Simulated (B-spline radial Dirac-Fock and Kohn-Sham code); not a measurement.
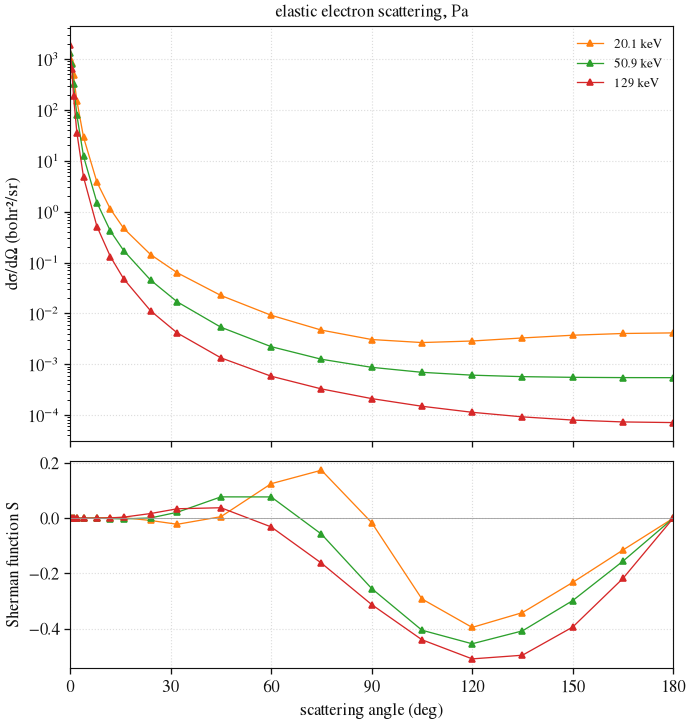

Differential cross section for elastic electron scattering and the Sherman function against angle at 20.1 keV, 50.9 keV and 129 keV, computed at the marked angles. System: neutral Pa. Computed with a B-spline radial code: Dirac partial waves in the static Dirac–Fock field with Furness–McCarthy exchange, no polarisation or absorption.

Question: What does this calculation give for the integrated and first transport cross sections at 20.1 keV, and for the share scattered backwards?

Answer: 3.04 and 0.0720 bohr²; 0.64 % goes into the backward hemisphere.
